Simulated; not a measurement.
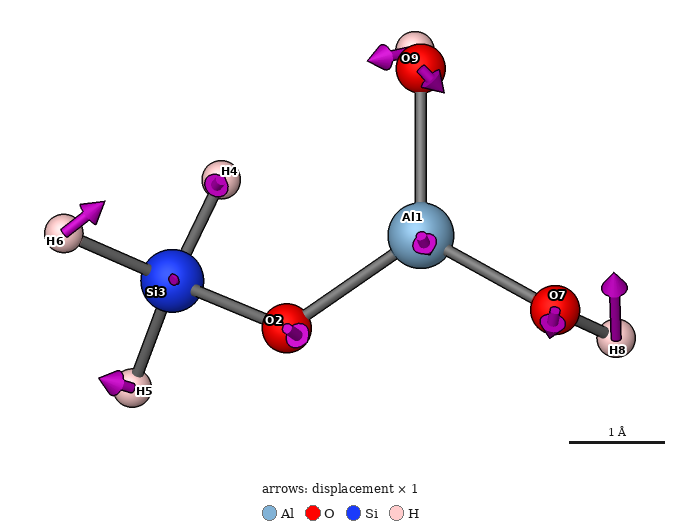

A relaxation of AlSiH$_{5}$O$_{3}$. The starting structure is drawn; purple arrows show the displacements, at their true length. The two geometries are superimposed by the best rigid fit.

The picture is a ball-and-stick view, seen at a tilt.

The run prepares the start of a later molecular dynamics calculation, from a guessed geometry.

Computed with RKS B3LYP/STO-3G.

Input
```yaml
crystal:
  periodic: [false, false, false]
  atoms:
    - { symbol: Al, position_ang: [0.0, 0.0, 0.0] }
    - { symbol: O, position_ang: [0.0, 0.0, 1.78] }
    - { symbol: Si, position_ang: [-1.3147, -0.4067, 2.7436] }
    - { symbol: H, position_ang: [-2.239, -1.2403, 1.9804] }
    - { symbol: H, position_ang: [-0.8506, -1.1432, 3.9157] }
    - { symbol: H, position_ang: [-1.9987, 0.8095, 3.1733] }
    - { symbol: O, position_ang: [1.5415, 0.0, -0.89] }
    - { symbol: H, position_ang: [1.8414, -0.9519, -1.0449] }
    - { symbol: O, position_ang: [-1.5415, 0.0, -0.89] }
    - { symbol: H, position_ang: [-2.0512, -0.8467, -0.6815] }
basis:
  gaussian: { orbitals: STO-3G }
hamiltonian:
  xc: b3lyp
relax:
  f_tol: 0.02
  max_steps: 40
output:
  orbitals: {}
```

Run as
```bash
dft run input.yaml --threads 1 --pin off --max-ram 2048MiB --backend cpu --events-out ev --progress --plain --runs-dir out
```

Describe the change and its energy.

Answer. The energy falls by 0.832 eV in 23 accepted moves (26 points after the start). Largest force component: 2.6 eV/Å at the start, 0.011 eV/Å at the end. The line search rejected the trial steps at points 15, 17, 20 of the run, counted from 0. The forces were under the threshold at step 13 (counted from 0), but the run went on from there. The atom that moves furthest after the best rigid fit is H8 (1.00 Å). Largest moves by element: H 1.00 Å, O 0.50 Å, Al 0.37 Å, Si 0.10 Å. Some distances before and after: Al1–O2 1.780 → 1.690 Å, Al1–O7 1.780 → 1.706 Å, O7–H8 1.010 → 1.024 Å, Si3–H4 1.460 → 1.455 Å. Among the angles between lasting bonds that change: O2–Al1–O9 120.0° → 126.4°, Al1–O7–H8 109.5° → 104.3°, O2–Al1–O7 120.0° → 115.7°. Among other motions, groups turn about Al1–O7 by about 90°, Al1–O9 by about 60°, O2–Si3 by about 35°.

Limits of the set-up: STO-3G is a minimal basis, so the numbers are rough.

Run time: the B3LYP/STO-3G relaxation behind this (10 atoms in its input) took 65 s on one thread of Arm Neoverse V1, with a peak memory of 0.12 GiB. The host was shared, so the time is rough. The program was a development build.
